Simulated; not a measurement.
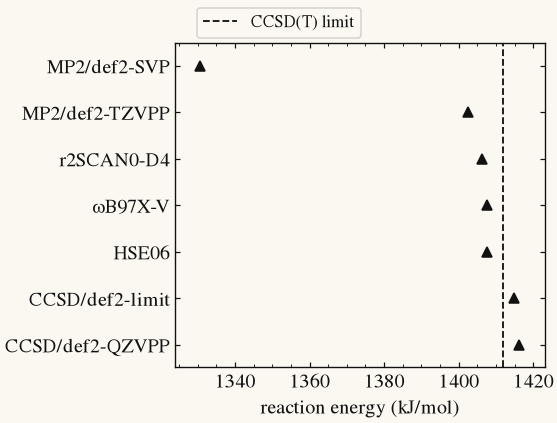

Electronic reaction energy of HCl (Cl) → Cl⁻ ([Cl-]) + H⁺ ([H+]) (SMILES in brackets) at several levels (functionals in def2-TZVPP, with diffuse functions for anions, unless a basis is named), isolated molecules at PBE0-D4 triple-zeta geometries, minima by their frequencies, no zero-point or thermal terms. The line is frozen-core CCSD(T) at the basis limit (scheme: direct). No dispersion term is added to HSE06. The distance of MP2/def2-SVP, MP2/def2-TZVPP and CCSD/def2-QZVPP to the limit includes basis error.

> Which level comes closest to the line (CCSD(T) limit), and which misses most?

Closest CCSD/def2-limit (1414.8 kJ/mol), against 1412.0 kJ/mol; farthest MP2/def2-SVP (1330.8 kJ/mol).

> What do zero-point energy and temperature add?

Zero-point change −17.9 kJ/mol; at 298.15 K and 1 bar the CCSD(T) limit plus thermal terms gives an enthalpy of reaction of 1397.8 and a free energy of 1375.3 kJ/mol (harmonic PBE0-D4 modes, ideal gas).
